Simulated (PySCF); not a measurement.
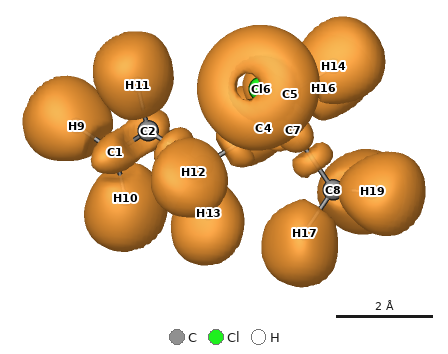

The picture shows: C₇H₁₁Cl (SMILES C=CC/C(=C\Cl)CC). Isosurface of the electron localisation function at 0.8 (orange), seen at an oblique angle. Core shells and regions of very low density are left out.

Geometry: GFN2-xTB.

All numbers below come from PBE0/pcSseg-1, SCF density, gas phase, non-relativistic (PySCF).

```xyz
19

C     2.4621   -0.2812    1.3007
C     1.9762    0.1213    0.1422
C     0.8656   -0.5679   -0.5943
C    -0.3241    0.3471   -0.6879
C    -0.6623    1.0025   -1.7890
Cl    0.1877    0.8833   -3.2884
C    -1.1350    0.5083    0.5688
C    -2.1223   -0.6464    0.7470
H     3.2583    0.2440    1.8003
H     2.0911   -1.1640    1.7965
H     2.3607    1.0111   -0.3380
H     1.2064   -0.8296   -1.5978
H     0.5864   -1.4810   -0.0658
H    -1.5088    1.6694   -1.8407
H    -0.4548    0.5396    1.4223
H    -1.6894    1.4474    0.5364
H    -1.6012   -1.5986    0.8058
H    -2.6949   -0.5122    1.6616
H    -2.8115   -0.6839   -0.0931
```

**Describe the localisation domains.**

At this value the surface marks out six regions between bonded C–C atoms (shared pairs), one region between bonded C–Cl atoms (shared pairs), eleven regions around hydrogen nuclei and one ring or bowl of non-bonding electrons around Cl.

Values along some short contacts:
C–C (1.32 Å): the ELF peaks at about 0.90 between the atoms (a short, multiple covalent bond). C–Cl (1.73 Å): the ELF peaks at about 0.90 between the atoms, as expected for a shared electron pair.

The PBE0/pcSseg-1 NMR shielding run behind this (19 atoms in its input) took 37 s (wall time) on one thread of Arm Neoverse V2, with a peak memory of 0.83 GiB. The host was shared, so the time is rough.
